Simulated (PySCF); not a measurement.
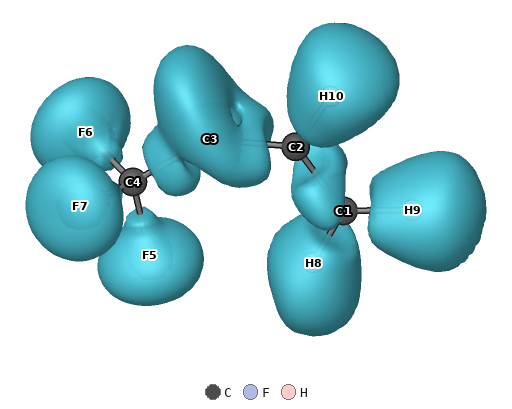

*C₄H₃F₃ (SMILES C=C[C]C(F)(F)F) (triplet). Isosurface of the electron localisation function at 0.75 (cyan), seen at a tilt. Core shells and regions of very low density are left out.*

Geometry: GFN2-xTB; ⟨S²⟩ = 2.05, above the pure value of 2.00.

Computed with PySCF, DFT single point, gas phase, functional PBE0.

```yaml
atoms:
  - { symbol: C, position_ang: [1.6116, -0.2810, 0.6092] }
  - { symbol: C, position_ang: [1.0288, 0.1203, -0.5773] }
  - { symbol: C, position_ang: [-0.2836, 0.2698, -0.8219] }
  - { symbol: C, position_ang: [-1.5802, 0.1451, -0.1809] }
  - { symbol: F, position_ang: [-1.4971, -0.2624, 1.1169] }
  - { symbol: F, position_ang: [-2.3834, -0.7484, -0.7889] }
  - { symbol: F, position_ang: [-2.2636, 1.3049, -0.1506] }
  - { symbol: H, position_ang: [1.0123, -0.5121, 1.4708] }
  - { symbol: H, position_ang: [2.6796, -0.3674, 0.6866] }
  - { symbol: H, position_ang: [1.6934, 0.3404, -1.4089] }
```

Question: Describe the localisation domains.

Answer: At this value the surface marks out one region between bonded C–C atoms (shared pairs), three regions around hydrogen nuclei, one region on C in which the atom's valence shell and bonds are merged and three regions on F in which the atom's valence shell and bonds are merged.

Values along some short contacts:
C–C (1.34 Å): the ELF peaks at about 0.95 between the atoms (a short, multiple covalent bond). C–F (1.35 Å): the ELF peaks at about 0.85 between the atoms; a polar covalent bond.

Run time: the PySCF run behind this (10 atoms in its input) took 79 s of wall time on one thread of Intel Xeon at 2.5 GHz, with a peak memory of 0.71 GiB. The host was shared with other jobs.
